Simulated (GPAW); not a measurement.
**Screening of a field by 2H-MoSSe monolayer**

How does 2H-MoSSe monolayer screen a perpendicular field?

Program: GPAW 26.7.0. Level of theory: GPAW, PAW setups; layer in a repeated cell with vacuum, relaxation of atoms and in-plane cell, in the first sound run; inputs show where later runs differ. Results are calculated unless marked as measured.

**1. The starting structure**

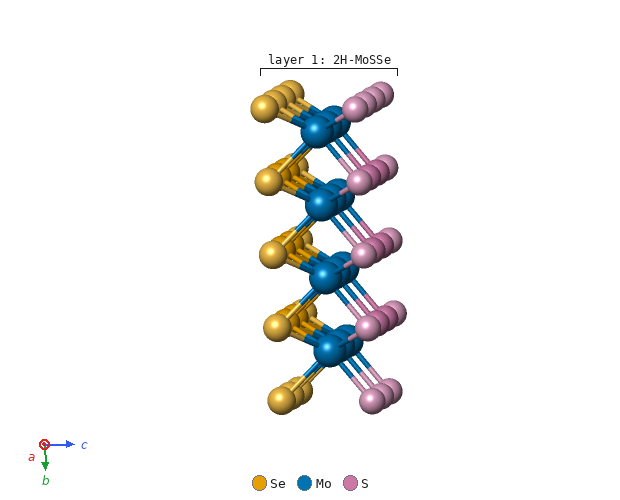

The starting structure, seen from the side, with the c axis across the page (selenium orange, molybdenum blue, sulfur pink). 2×3×1 cells are drawn. Some periodic images of atoms are drawn too.

The cell holds 3 atoms: 1 Se, 1 Mo and 1 S. Cell: a = 3.250 Å, b = 3.250 Å, c = 21.393 Å, α = 90.0°, β = 90.0°, γ = 120.0°. Vacuum lies along c.

As a file:

```cif
data_structure
_symmetry_space_group_name_H-M 'P 1'
_symmetry_Int_Tables_number 1
_cell_length_a 3.2500
_cell_length_b 3.2500
_cell_length_c 21.3931
_cell_angle_alpha 90.000
_cell_angle_beta 90.000
_cell_angle_gamma 120.000
_cell_volume 195.69
loop_
_atom_site_label
_atom_site_type_symbol
_atom_site_fract_x
_atom_site_fract_y
_atom_site_fract_z
_atom_site_occupancy
Se1 Se 0.33333 0.66667 0.42070 1
Mo2 Mo 0.00000 0.00000 0.50523 1
S3 S 0.33333 0.66667 0.57930 1
```

**2. Relaxation**

The atoms are relaxed first, since the surface dipole, and with it the work function, follows the positions of the outer layers.

The input, run.py:

```python
import json
import numpy as np
from ase import Atoms
from ase.filters import FrechetCellFilter
from ase.optimize import BFGS
from gpaw import GPAW, PW

slab = Atoms(
    ['Se', 'Mo', 'S'],
    positions=[
        [-0.00000, 1.87639, 9.00000],
        [0.00000, 0.00000, 10.80843],
        [-0.00000, 1.87639, 12.39307]],
    cell=[[3.25, 0.0, 0.0], [-1.625, 2.81458, 0.0], [0.0, 0.0, 21.3931]],
    pbc=[True, True, True])

slab.calc = GPAW(mode=PW(600), xc='PBE', kpts={'size': (12, 12, 1), 'gamma': True},
                 occupations={'name': 'fermi-dirac', 'width': 0.05}, nbands='160%',
                 convergence={'density': 1e-05}, maxiter=200,
                 symmetry={'tolerance': 1e-3}, txt='slab.txt')
result = {}
# The in-plane cell is free; stress needs a cell that repeats along all three vectors
path = []
opt = BFGS(FrechetCellFilter(slab, mask=[1, 1, 0, 0, 0, 1]), maxstep=0.2)
opt.attach(lambda: path.append((slab.get_potential_energy(), slab.positions.tolist(), slab.get_forces().tolist())))
result['relaxed'] = bool(opt.run(fmax=0.02, steps=45))
result['path'] = path
result['cell'] = slab.cell.tolist()
print('in-plane lattice', slab.cell.cellpar().round(4)[[0, 1, 5]])
energy = slab.get_potential_energy()
fermi = slab.calc.get_fermi_level()
v = slab.calc.get_electrostatic_potential().mean((0, 1)) - fermi
n = slab.calc.get_pseudo_density().mean((0, 1))
L = slab.cell[2, 2]
z = np.arange(len(v)) * L / len(v)
low, high = slab.positions[:, 2].min(), slab.positions[:, 2].max()
below, above = np.interp([low - 6.8, high + 6.8], z, v)
slopes = [np.interp(x, z, np.gradient(v, z)) for x in (low - 6.8, high + 6.8)]
eps = np.array([[slab.calc.get_eigenvalues(k, s) for k in range(len(slab.calc.get_ibz_k_points()))]
                for s in range(slab.calc.get_number_of_spins())]) - fermi
top, bottom = eps[eps < 0].max(), eps[eps > 0].min()
dipole = slab.get_dipole_moment()[2]
print(f'energy {energy:.4f} eV, Fermi level {fermi:.4f} eV, dipole {dipole:.5f} e A')
print(f'potential 6.8 A off the faces, from the Fermi level: lower {below:.4f} eV, upper {above:.4f} eV')
print(f'slope of the potential there: lower {slopes[0]:.5f}, upper {slopes[1]:.5f} eV/A')
print(f'nearest levels on the mesh: {top:.4f} and {bottom:.4f} eV')
print('magnetic moment', round(slab.get_magnetic_moment(), 3))
result.update(energy=energy, fermi=fermi, dipole=dipole, below=below, above=above, slopes=slopes, edges=[top, bottom],
              z=z.tolist(), v=v.tolist(), n=n.tolist(), positions=slab.positions.tolist(),
              forces=slab.get_forces(apply_constraint=False).tolist(), moments=slab.get_magnetic_moments().tolist())
json.dump(result, open('result.json', 'w'))
```

Command:

```console
$ OMP_NUM_THREADS=1 OPENBLAS_NUM_THREADS=1 python run.py
```

The program printed:

```text
Step          Energy          fmax
BFGS:    0      -21.080483        1.417399
BFGS:    1      -21.124888        1.073108
BFGS:    2      -21.178900        0.272143
BFGS:    3      -21.181573        0.153515
BFGS:    4      -21.183053        0.115865
BFGS:    5      -21.184834        0.135967
BFGS:    6      -21.185564        0.108325
BFGS:    7      -21.185860        0.032620
BFGS:    8      -21.185883        0.004737
in-plane lattice [  3.2506   3.2506 120.    ]
energy -21.1859 eV, Fermi level -0.9646 eV, dipole -0.05083 e A
potential 6.8 A off the faces, from the Fermi level: lower 4.7504 eV, upper 4.9650 eV
slope of the potential there: lower -0.04707, upper -0.04705 eV/A
nearest levels on the mesh: -0.7972 and 0.7488 eV
magnetic moment 0.0
```

Elapsed: 6.3 min, on 1 thread of Arm Neoverse V1, shared host; peak memory 0.39 GiB.

Numbers from this step:

```
dipole along the normal                    : -0.05083 e·Å
levels nearest the Fermi level on the mesh : -0.7972, 0.7488 eV from the Fermi level
```

Table of electrostatic potential energy of an electron (without an applied field's), less the Fermi level, planar mean by z:

```
z (Å)  electrostatic potential energy of an electron (without an applied field's), less the Fermi level, planar mean (eV)
    0                                                                                                                4.86
    1                                                                                                                4.81
    2                                                                                                                4.76
    3                                                                                                                4.72
    4                                                                                                                4.67
    5                                                                                                                4.62
    6                                                                                                                4.57
    7                                                                                                                4.42
    8                                                                                                                2.33
    9                                                                                                               -20.9
   10                                                                                                               -5.87
   11                                                                                                               -19.2
   12                                                                                                               -11.7
   13                                                                                                              -0.451
   14                                                                                                                4.95
   15                                                                                                                5.15
   16                                                                                                                5.11
   17                                                                                                                5.06
   18                                                                                                                5.02
   19                                                                                                                4.97
   20                                                                                                                4.92
   21                                                                                                                4.88
```

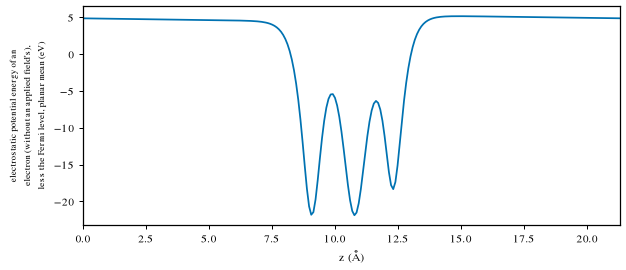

Electrostatic potential energy of an electron (without an applied field's), less the Fermi level, planar mean against z.

Table of pseudo valence density, planar mean by z:

| z (Å) | pseudo valence density, planar mean (e/Å³) |
| --- | --- |
| 4 | 0 |
| 6 | 2.7e-4 |
| 8 | 0.106 |
| 10 | 0.442 |
| 12 | 0.490 |
| 14 | 0.0139 |
| 16 | 3.2e-5 |

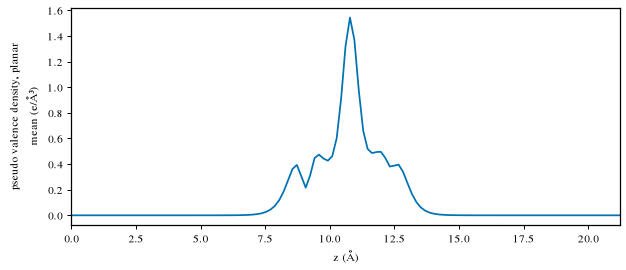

Pseudo valence density, planar mean, plotted against z.

The relaxation lowered the energy of the cell by 0.105 eV (energies extrapolated to zero smearing; the optimiser's log prints free energies). The largest force left on a free atom is 0.0047 eV/Å.

**3. The slab's potential**

With the geometry fixed, the planar mean of the potential gives the vacuum level on each side.

This step: GPAW, PAW setups; slab in vacuum (GPAW 26.7.0).

The cell differs from the one that the last finished run ended in (c 21.393 → 21.233 Å).

Edit run.py of step 2 so:

```diff
@@ -3,4 +3,2 @@
 from ase import Atoms
-from ase.filters import FrechetCellFilter
-from ase.optimize import BFGS
 from gpaw import GPAW, PW
@@ -10,21 +8,14 @@
     positions=[
-        [-0.00000, 1.87639, 9.00000],
-        [0.00000, 0.00000, 10.80843],
-        [-0.00000, 1.87639, 12.39307]],
-    cell=[[3.25, 0.0, 0.0], [-1.625, 2.81458, 0.0], [0.0, 0.0, 21.3931]],
-    pbc=[True, True, True])
+        [-0.00000, 1.87672, 9.00000],
+        [-0.00000, 0.00000, 10.70435],
+        [-0.00000, 1.87672, 12.23266]],
+    cell=[[3.25058, -0.0, 0.0], [-1.62529, 2.81508, 0.0], [0.0, 0.0, 21.2327]],
+    pbc=[True, True, False])
 
-slab.calc = GPAW(mode=PW(600), xc='PBE', kpts={'size': (12, 12, 1), 'gamma': True},
+slab.calc = GPAW(mode=PW(400), xc='PBE', kpts={'size': (12, 12, 1), 'gamma': True},
                  occupations={'name': 'fermi-dirac', 'width': 0.05}, nbands='160%',
                  convergence={'density': 1e-05}, maxiter=200,
+                 poissonsolver={'dipolelayer': 'xy'},
                  symmetry={'tolerance': 1e-3}, txt='slab.txt')
 result = {}
-# The in-plane cell is free; stress needs a cell that repeats along all three vectors
-path = []
-opt = BFGS(FrechetCellFilter(slab, mask=[1, 1, 0, 0, 0, 1]), maxstep=0.2)
-opt.attach(lambda: path.append((slab.get_potential_energy(), slab.positions.tolist(), slab.get_forces().tolist())))
-result['relaxed'] = bool(opt.run(fmax=0.02, steps=45))
-result['path'] = path
-result['cell'] = slab.cell.tolist()
-print('in-plane lattice', slab.cell.cellpar().round(4)[[0, 1, 5]])
 energy = slab.get_potential_energy()
```

The program printed:

```text
energy -21.1381 eV, Fermi level -0.9367 eV, dipole -0.03815 e A
potential 6.8 A off the faces, from the Fermi level: lower 4.4825 eV, upper 5.2390 eV
slope of the potential there: lower -0.00002, upper 0.00003 eV/A
nearest levels on the mesh: -0.7952 and 0.7475 eV
magnetic moment 0.0
```

The job ended after 25 s (1 thread; peak memory 0.2 GiB).

Numbers from this step:

```
dipole along the normal                    : -0.03815 e·Å
levels nearest the Fermi level on the mesh : -0.7952, 0.7475 eV from the Fermi level
upper work function                        : 5.239 eV
lower work function                        : 4.483 eV
upper ionisation energy                    : 6.034 eV
```

The electrostatic potential energy of an electron (without an applied field's), less the Fermi level, planar mean by z:

```csv
z (Å),"electrostatic potential energy of an electron (without an applied field's), less the Fermi level, planar mean (eV)"
0,4.86
1,4.48
2,4.48
3,4.48
4,4.48
5,4.48
6,4.47
7,4.34
8,1.67
9,-21.8
10,-6.93
11,-16.9
12,-14.3
13,0.899
14,5.05
15,5.23
16,5.24
17,5.24
18,5.24
19,5.24
20,5.24
21,5.10
```

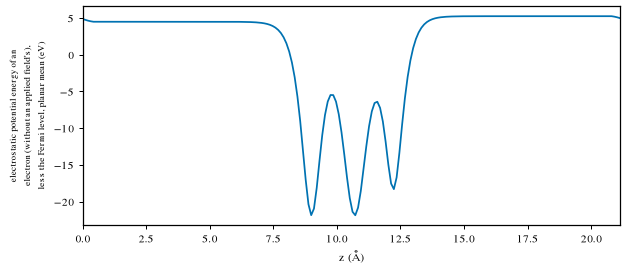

Electrostatic potential energy of an electron (without an applied field's), less the Fermi level, planar mean, plotted against z.

The pseudo valence density, planar mean by z:

```
z (Å)  pseudo valence density, planar mean (e/Å³)
    4                                           0
    6                                      3.7e-4
    8                                       0.135
   10                                       0.471
   12                                       0.463
   14                                      0.0108
   16                                      2.4e-5
```

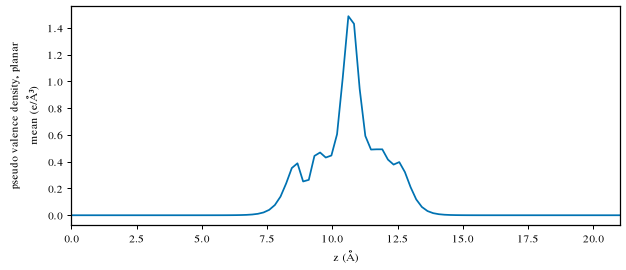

Pseudo valence density, planar mean, plotted against z.

The layer is gapped, so the Fermi level lies somewhere inside the gap, set by smearing and numerics, and these work functions are no property of the material; the band edges below the vacuum level are. The potential is flat to 3.2e-5 eV/Å where it is read, so the vacuum is wide enough.

**4. Field on**

A uniform field along the normal polarises the slab; the atoms stay fixed, so this is the electronic response alone.

Edit run.py of step 3 so:

```diff
@@ -4,2 +4,3 @@
 from gpaw import GPAW, PW
+from gpaw.external import ConstantElectricField
 
@@ -18,2 +19,3 @@
                  poissonsolver={'dipolelayer': 'xy'},
+                 external=ConstantElectricField(-0.2, [0, 0, 1]),
                  symmetry={'tolerance': 1e-3}, txt='slab.txt')
```

The program printed:

```text
energy -21.1512 eV, Fermi level -0.9311 eV, dipole -0.09219 e A
potential 6.8 A off the faces, from the Fermi level: lower 3.9404 eV, upper 5.7634 eV
slope of the potential there: lower -0.00002, upper 0.00003 eV/A
nearest levels on the mesh: -0.7998 and 0.7519 eV
magnetic moment 0.0
```

Run time: 83 s. Hardware: 1 thread; peak memory 0.34 GiB.

This step gave:

- dipole along the normal: -0.09219 e·Å
- levels nearest the Fermi level on the mesh: -0.7998, 0.7519 eV from the Fermi level
- potential below the slab, the applied field's own ramp left out: 3.940 eV from the Fermi level
- potential above the slab, the applied field's own ramp left out: 5.763 eV from the Fermi level

Electrostatic potential energy of an electron (without an applied field's), less the Fermi level, planar mean against z:

```csv
z (Å),"electrostatic potential energy of an electron (without an applied field's), less the Fermi level, planar mean (eV)"
0,4.85
2,3.94
4,3.94
6,3.93
8,1.20
10,-7.04
12,-14.0
14,5.56
16,5.76
18,5.76
20,5.76
```

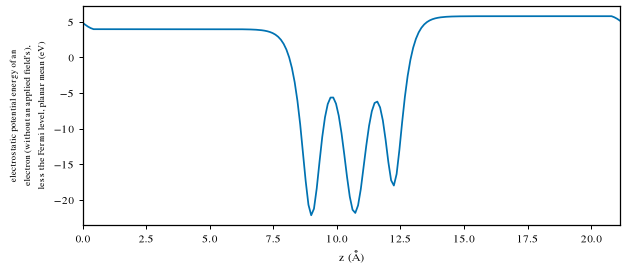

Electrostatic potential energy of an electron (without an applied field's), less the Fermi level, planar mean, plotted against z.

The dipole is now -0.0922 e Å, against -0.038 in the run without a field.

**5. In a field**

Edit run.py of step 4 so:

```diff
@@ -19,3 +19,3 @@
                  poissonsolver={'dipolelayer': 'xy'},
-                 external=ConstantElectricField(-0.2, [0, 0, 1]),
+                 external=ConstantElectricField(-0.1, [0, 0, 1]),
                  symmetry={'tolerance': 1e-3}, txt='slab.txt')
```

The program printed:

```text
energy -21.1433 eV, Fermi level -0.9337 eV, dipole -0.06522 e A
potential 6.8 A off the faces, from the Fermi level: lower 4.2112 eV, upper 5.5007 eV
slope of the potential there: lower -0.00002, upper 0.00003 eV/A
nearest levels on the mesh: -0.8005 and 0.7499 eV
magnetic moment 0.0
```

The job ended after 83 s (1 thread; peak memory 0.34 GiB).

Numbers from this step:

```
dipole along the normal                                         : -0.06522 e·Å
levels nearest the Fermi level on the mesh                      : -0.8005, 0.7499 eV from the Fermi level
potential below the slab, the applied field's own ramp left out : 4.211 eV from the Fermi level
potential above the slab, the applied field's own ramp left out : 5.501 eV from the Fermi level
```

Electrostatic potential energy of an electron (without an applied field's), less the Fermi level, planar mean against z:

```csv
z (Å),"electrostatic potential energy of an electron (without an applied field's), less the Fermi level, planar mean (eV)"
0,4.86
2,4.21
4,4.21
6,4.20
8,1.43
10,-6.99
12,-14.1
14,5.30
16,5.50
18,5.50
20,5.50
```

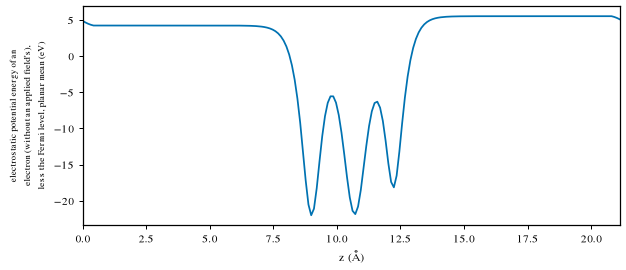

Electrostatic potential energy of an electron (without an applied field's), less the Fermi level, planar mean against z.

The dipole is now -0.0652 e Å, against -0.038 in the run without a field.

**6. In a field**

Edit run.py of step 5 so:

```diff
@@ -19,3 +19,3 @@
                  poissonsolver={'dipolelayer': 'xy'},
-                 external=ConstantElectricField(-0.1, [0, 0, 1]),
+                 external=ConstantElectricField(-0.05, [0, 0, 1]),
                  symmetry={'tolerance': 1e-3}, txt='slab.txt')
```

The program printed:

```text
energy -21.1404 eV, Fermi level -0.9348 eV, dipole -0.05174 e A
potential 6.8 A off the faces, from the Fermi level: lower 4.3464 eV, upper 5.3695 eV
slope of the potential there: lower -0.00002, upper 0.00003 eV/A
nearest levels on the mesh: -0.7982 and 0.7483 eV
magnetic moment 0.0
```

Elapsed: 83 s, on 1 thread; peak memory 0.34 GiB.

Table of electrostatic potential energy of an electron (without an applied field's), less the Fermi level, planar mean by z:

```
z (Å)  electrostatic potential energy of an electron (without an applied field's), less the Fermi level, planar mean (eV)
    0                                                                                                                4.86
    2                                                                                                                4.35
    4                                                                                                                4.35
    6                                                                                                                4.34
    8                                                                                                                1.55
   10                                                                                                               -6.96
   12                                                                                                               -14.2
   14                                                                                                                5.18
   16                                                                                                                5.37
   18                                                                                                                5.37
   20                                                                                                                5.37
```

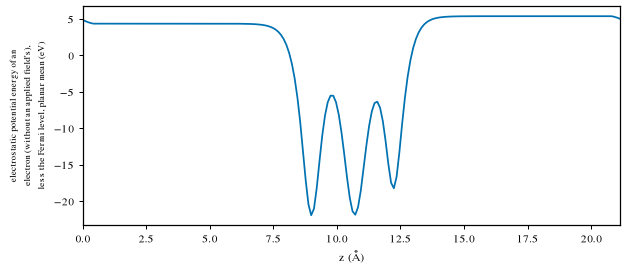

Electrostatic potential energy of an electron (without an applied field's), less the Fermi level, planar mean, plotted against z.

**7. Field on**

Edit run.py of step 6 so:

```diff
@@ -19,3 +19,3 @@
                  poissonsolver={'dipolelayer': 'xy'},
-                 external=ConstantElectricField(-0.05, [0, 0, 1]),
+                 external=ConstantElectricField(0.05, [0, 0, 1]),
                  symmetry={'tolerance': 1e-3}, txt='slab.txt')
```

The program printed:

```text
energy -21.1366 eV, Fermi level -0.9383 eV, dipole -0.02477 e A
potential 6.8 A off the faces, from the Fermi level: lower 4.6185 eV, upper 5.1082 eV
slope of the potential there: lower -0.00002, upper 0.00003 eV/A
nearest levels on the mesh: -0.7928 and 0.7460 eV
magnetic moment 0.0
```

Wall time 83 s (1 thread); peak memory 0.34 GiB.

**8. Field on**

Edit run.py of step 7 so:

```diff
@@ -19,3 +19,3 @@
                  poissonsolver={'dipolelayer': 'xy'},
-                 external=ConstantElectricField(0.05, [0, 0, 1]),
+                 external=ConstantElectricField(0.1, [0, 0, 1]),
                  symmetry={'tolerance': 1e-3}, txt='slab.txt')
```

The program printed:

```text
energy -21.1357 eV, Fermi level -0.9405 eV, dipole -0.01128 e A
potential 6.8 A off the faces, from the Fermi level: lower 4.7553 eV, upper 4.9782 eV
slope of the potential there: lower -0.00002, upper 0.00003 eV/A
nearest levels on the mesh: -0.7899 and 0.7450 eV
magnetic moment 0.0
```

It took 83 s on 1 thread; peak memory 0.34 GiB.

The dipole is now -0.0113 e Å, against -0.038 in the run without a field.

(Part 1 of 2 ends here.)

[Logs are printed without paths, hosts, clocks, repeated set-up lines and the standing remarks that a program may print on its own settings, such as how far it seeks lower states.]

[Hosts, paths, dates, database ids (printed as entryN), source tags and the programs' standing remarks are cut or masked in the printed files.]
